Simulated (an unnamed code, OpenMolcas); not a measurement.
How basis sets differ on CH2ClNSi (SMILES N#C[SiH2]Cl)

CH2ClNSi has 6 atoms, charge 0, and is taken as a singlet. SMILES: `N#C[SiH2]Cl`. The shape is that of a PBE0-D4/def2-TZVP optimisation.

Quantity: the HOMO–LUMO gap, in eV. The values are calculated.

```csv
level,kind,program,value (eV),CPU time
HF/ANO-R0 (sfX2C),Hartree–Fock,OpenMolcas,15.02,-
HF/ANO-RCC-MB (DKH2),Hartree–Fock,OpenMolcas,15.94,-
HF/STO-3G,Hartree–Fock,OpenMolcas,18.47,-
HF/3-21G,Hartree–Fock,unnamed code,15.01,1.1 s
HF/6-31G,Hartree–Fock,OpenMolcas,14.81,-
HF/def2-SVPD,Hartree–Fock,unnamed code,14.84,5.6 s
```

The values span 14.81 to 18.47 eV. A Hartree–Fock LUMO above zero doesn't converge with the basis: it sinks as sets grow more diffuse. Orbital gaps aren't excitation energies. CPU times are rough (shared hosts, several kinds of processor).

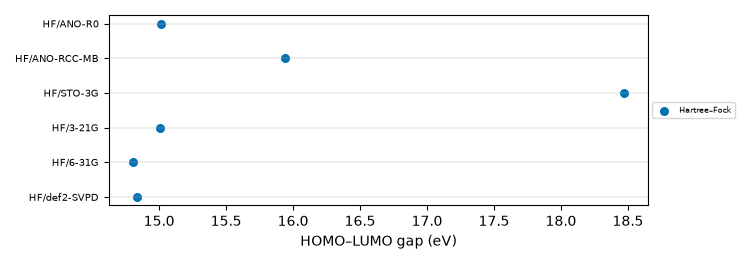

The values of the table, level by level.

Hardware for the timed runs behind this: one thread of Intel Xeon 6975P-C (Granite Rapids) or Intel Xeon Platinum 8259CL (Skylake/Cascade Lake). The machines were shared with other jobs. The unnamed code was a development build.
